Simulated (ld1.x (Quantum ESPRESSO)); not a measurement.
Run report: F, pseudopotential generation

- system: fluorine (F, Z = 9), core [He], reference valence 2s2 2p5, valence charge 7.
- method: PAW potential, PBEsol, non-relativistic, made with ld1.x (Quantum ESPRESSO) 7.5

### Input
```
 &input
   title='F', zed=9., rel=0, dft='PBESOL', iswitch=3,
   config='[He] 2s2 2p5',
   nld=2, rlderiv=2.25, eminld=-4.0, emaxld=5.0, deld=0.02
 /
 &inputp
   pseudotype=3, lpaw=.true., tm=.true., lloc=-1, rcloc=0.65,
   nlcc=.false.,
   which_augfun='BESSEL', rmatch_augfun=0.50,
   file_pseudopw='F.UPF', file_wfcaegen='ae.wfc', file_wfcncgen='nc.wfc', file_beta='beta', file_chi='chi', file_wfcusgen='us.wfc'
 /
4
2S  1  0   2.00   0.00  0.58  0.62  0.0
2S  1  0   0.00  -1.00  0.58  0.62  0.0
2P  2  1   5.00   0.00  1.50  2.05  0.0
2P  2  1   0.00  -0.10  1.50  2.05  0.0
 &test
   configts(1)='2s2 2p5'
 /
```

### Input of the test run
```
 &input
   title='F', zed=9., rel=0, dft='PBESOL', iswitch=2,
   config='[He] 2s2 2p5'
 /
 &test
   file_pseudo='F.UPF', nconf=8,
   configts(1)='2s2 2p5',
   configts(2)='2s2 2p4',
   configts(3)='2s2 2p3',
   configts(4)='2s2 2p2',
   configts(5)='2s2 2p4.5',
   configts(6)='2s1 2p5',
   configts(7)='2s2 2p1',
   configts(8)='2s1 2p6'
 /
```

Hardware: 1 CPU thread, shared host.

Launched with:
```bash
ld1.x < F.in > F.out
```

### Log
```
     Program LD1 v.7.5
     --------------------------- All-electron run ----------------------------

     F

     atomic number is  9.00
     dft =PBESOL   lsd =0 sic =0 latt =0  beta=0.20 tr2=1.0E-14
     Exchange-correlation= PBESOL
                           (   1   4  10   8   0   0   0)
     mesh =1105 r(mesh) =  99.76081 a.u. xmin = -7.00 dx = 0.01250
     1 Ry =  13.60569312 eV

     n l     nl                  e(Ry)          e(Ha)          e(eV)
     1 0     1S 1( 2.00)       -48.5412       -24.2706      -660.4373
     2 0     2S 1( 2.00)        -2.1786        -1.0893       -29.6411
     2 1     2P 1( 5.00)        -0.8130        -0.4065       -11.0615

     final scf error:  9.0E-15 reached in  27 iterations

     Etot =    -198.710382 Ry,     -99.355191 Ha,   -2703.592472 eV

     Ekin =     198.123646 Ry,      99.061823 Ha,    2695.609523 eV
     Encl =    -476.195032 Ry,    -238.097516 Ha,   -6478.963468 eV
     Eh   =      99.145944 Ry,      49.572972 Ha,    1348.949289 eV
     Exc  =     -19.784940 Ry,      -9.892470 Ha,    -269.187817 eV

     normalization and overlap integrals

     s(1S/1S) =  1.000000  <r> =   0.1769  <r2> =    0.0422  r(max) =   0.1154
     s(2S/2S) =  1.000000  <r> =   1.0074  <r2> =    1.2378  r(max) =   0.7713
     s(2P/2P) =  1.000000  <r> =   1.1047  <r2> =    1.6350  r(max) =   0.7066

     ------------------------ End of All-electron run ------------------------

     --------------------- Generating PAW atomic setup --------------------

      Generating local potential from pseudized AE potential:
      Matching radius rcloc =   0.6500

      Local pseudo, rcloc= 0.656 Estimated cut-off energy=    56.00 Ry

      Computing core charge for PAW:

       r > 0.28 : true rho core
       r < 0.28 : rho core = a sin(br)/r    a=  19.35  b=   8.93

      Integrated core pseudo-charge :   0.93
      Wfc-us  2S rcutus= 0.624  Estimated cut-off energy=   108.75 Ry
      Wfc-us  2S rcutus= 0.624  Estimated cut-off energy=   110.35 Ry
      Wfc-us  2P rcutus= 2.070  Estimated cut-off energy=    19.11 Ry
      Wfc-us  2P rcutus= 2.070  Estimated cut-off energy=    35.14 Ry

     Required augmentation: BESSEL   radius:    0.500000
     Suggested rho cutoff for augmentation: 214.31 Ry

     Estimated PAW energy =  -58.424341 Ryd

     The PAW screened D coefficients
     2.03097     2.34171     0.00000     0.00000
     2.34171     2.69957     0.00000     0.00000
     0.00000     0.00000    -0.84103    -0.29455
     0.00000     0.00000    -0.29455    -0.35098

     The PAW descreened D coefficients (US)
     3.04170     3.42625     0.00000     0.00000
     3.42625     3.86417     0.00000     0.00000
     0.00000     0.00000    19.01616     7.11050
     0.00000     0.00000     7.11050     0.11785

     ------------------- End of pseudopotential generation -------------------

     --------------------------- All-electron run ----------------------------

     F

     atomic number is  9.00
     dft = SLA  PW   PSX  PSC   lsd =0 sic =0 latt =0  beta=0.20 tr2=1.0E-14
     Exchange-correlation=  SLA  PW   PSX  PSC
                           (   1   4  10   8   0   0   0)
     mesh =1105 r(mesh) =  99.76081 a.u. xmin = -7.00 dx = 0.01250
     1 Ry =  13.60569312 eV

     n l     nl                  e(Ry)          e(Ha)          e(eV)
     1 0     1S 1( 2.00)       -48.5412       -24.2706      -660.4373
     2 0     2S 1( 2.00)        -2.1786        -1.0893       -29.6411
     2 1     2P 1( 5.00)        -0.8130        -0.4065       -11.0615

     final scf error:  9.0E-15 reached in  27 iterations

     Etot =    -198.710382 Ry,     -99.355191 Ha,   -2703.592472 eV

     Ekin =     198.123646 Ry,      99.061823 Ha,    2695.609523 eV
     Encl =    -476.195032 Ry,    -238.097516 Ha,   -6478.963468 eV
     Eh   =      99.145944 Ry,      49.572972 Ha,    1348.949289 eV
     Exc  =     -19.784940 Ry,      -9.892470 Ha,    -269.187817 eV

     normalization and overlap integrals

     s(1S/1S) =  1.000000  <r> =   0.1769  <r2> =    0.0422  r(max) =   0.1154
     s(2S/2S) =  1.000000  <r> =   1.0074  <r2> =    1.2378  r(max) =   0.7713
     s(2P/2P) =  1.000000  <r> =   1.1047  <r2> =    1.6350  r(max) =   0.7066

     ------------------------ End of All-electron run ------------------------

     Computing logarithmic derivative in   2.24576
     Computing logarithmic derivative in   2.24576
     Computing the partial wave expansion
     R is outside the sphere for l=    0 j= 0.00
     R is outside the sphere for l=    0 j= 0.00
     R is outside the sphere for l=    1 j= 0.00
     R is outside the sphere for l=    1 j= 0.00

     ---------------------- Testing the pseudopotential ----------------------

     F

     atomic number is  9.00   valence charge is  7.00
     dft = SLA  PW   PSX  PSC   lsd =0 sic =0 latt =0  beta=0.20 tr2=1.0E-14
     mesh =1105 r(mesh) =  99.76081 xmin = -7.00 dx = 0.01250

     n l     nl             e AE (Ry)        e PS (Ry)    De AE-PS (Ry)
     1 0     2S   1( 2.00)       -2.17858       -2.17858        0.00000
     2 1     2P   1( 5.00)       -0.81300       -0.81300        0.00000

     eps = 8.7E-15  iter =  1

     Etot =    -198.710382 Ry,     -99.355191 Ha,   -2703.592472 eV
     Etotps =   -58.424341 Ry,     -29.212170 Ha,    -794.903650 eV

     Ekin =      50.223169 Ry,      25.111584 Ha,     683.321022 eV
     Encl =    -131.256146 Ry,     -65.628073 Ha,   -1785.830843 eV
     Ehrt =      42.393576 Ry,      21.196788 Ha,     576.793988 eV
     Ecxc =     -19.784940 Ry,      -9.892470 Ha,    -269.187817 eV

     ---------------------- End of pseudopotential test ----------------------
```

### Output of the test run (extracts)
```
     ---------------------- Testing the pseudopotential ----------------------

     F

     atomic number is  9.00   valence charge is  7.00
     dft =SLA  PW   PSX  PSC   lsd =0 sic =0 latt =0  beta=0.20 tr2=1.0E-14
     mesh =1105 r(mesh) =  99.76081 xmin = -7.00 dx = 0.01250

     n l     nl             e AE (Ry)        e PS (Ry)    De AE-PS (Ry)
     1 0     2S   1( 2.00)       -2.17858       -2.17858        0.00000
     2 1     2P   1( 5.00)       -0.81300       -0.81300        0.00000

     eps = 8.7E-15  iter =  1

     Etot =    -198.710382 Ry,     -99.355191 Ha,   -2703.592472 eV
     Etotps =   -58.424341 Ry,     -29.212170 Ha,    -794.903650 eV

     Ekin =      50.223169 Ry,      25.111584 Ha,     683.321022 eV
     Encl =    -131.256146 Ry,     -65.628073 Ha,   -1785.830843 eV
     Ehrt =      42.393576 Ry,      21.196788 Ha,     576.793988 eV
     Ecxc =     -19.784940 Ry,      -9.892470 Ha,    -269.187817 eV

     ---------------------- End of pseudopotential test ----------------------
```

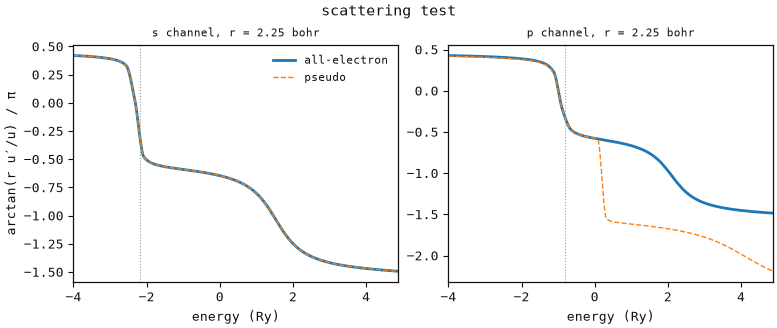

*Unwrapped phase arctan(r u′/u) in units of π against energy, all-electron (solid) and pseudo (dashed); the pseudo phase is matched to the all-electron one at the reference energy. Here u = r R(r). A near-vertical step is a level narrower than the spacing of the points behind the curves. The dotted line marks the reference energy of the channel.*

- First channel to depart above its reference energy: the p channel: its phase error passes 0.05 rad 1.0 Ry above its reference energy, while s stays within 0.05 rad to the top of the range.
- Range over which the phases agree within 0.05 rad: s: over the whole range drawn; p: up to about 0.2 Ry. The potential isn't sound: its overlap operator has a negative eigenvalue, -0.56. The p channel couldn't be tested for ghost states or cutoffs, since the overlap operator isn't positive definite there.

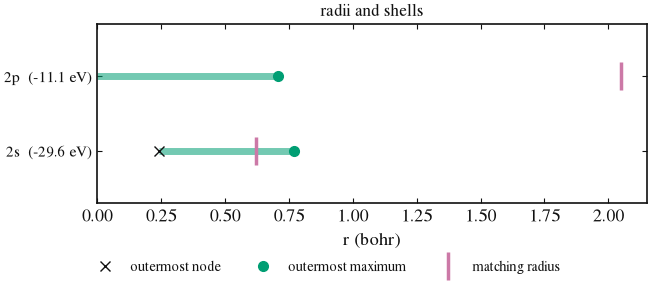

*Outer shells of the all-electron reference atom: each bar runs from the outermost node (or the nucleus) to the outermost maximum of u(r); the tick is the radius chosen for the pseudo-wave. Shells without a tick have no pseudo-wave of their own. Levels, nodes and maxima are from ld1.x, non-relativistic.*

- Radii against the shells: 2s: 0.62 bohr, between node and maximum; 2p: 2.05 bohr, outside the maximum.

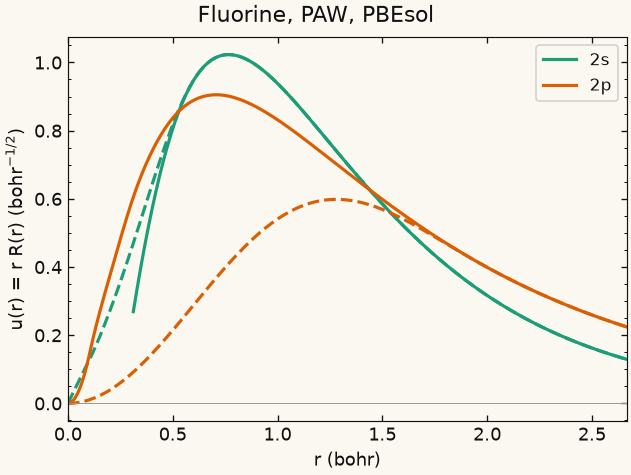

*Pseudo-waves (dashed) against the all-electron radial functions (solid). The innermost oscillations of some all-electron curves aren't drawn. Reference configuration 2s2 2p5.*

- Matching radii: 2s at 0.62 bohr; 2p at 2.05 bohr. The curves merge smoothly, so the plot gives these only roughly.
- Nodes of the pseudo-waves: 2s has no node; 2p has no node.

### Key numbers

- outcome: generated, but the overlap operator is not positive, so unusable
- configuration tests: test run stopped at test 1 of 7 (negative rho)
- lowest eigenvalue of the overlap operator S in a Bessel basis (separate test): -0.56 (p channel); it is negative, so in a basis up to 400 Ry S is not positive definite
- clearest signs, in the scattering phases, of states that the all-electron atom lacks: p near 0.3 Ry
- range over which the phases arctan(r u′/u) at the test radius agree within 0.05 rad (a looser test near the poles than one of phase shifts): s: over the whole range computed; p: up to about 0.2 Ry

### Notes

The Bessel test looks below the valence levels only. The scattering phases show a p state near 0.3 Ry, 1.1 Ry above the channel's reference energy, that the all-electron atom lacks, which is too close to the valence region for the potential to be used. The p channel couldn't be tested for ghost states or cutoffs, since the overlap operator isn't positive definite there.

Cost: the run behind this took 0.45 s of wall time on one thread (processor not recorded).
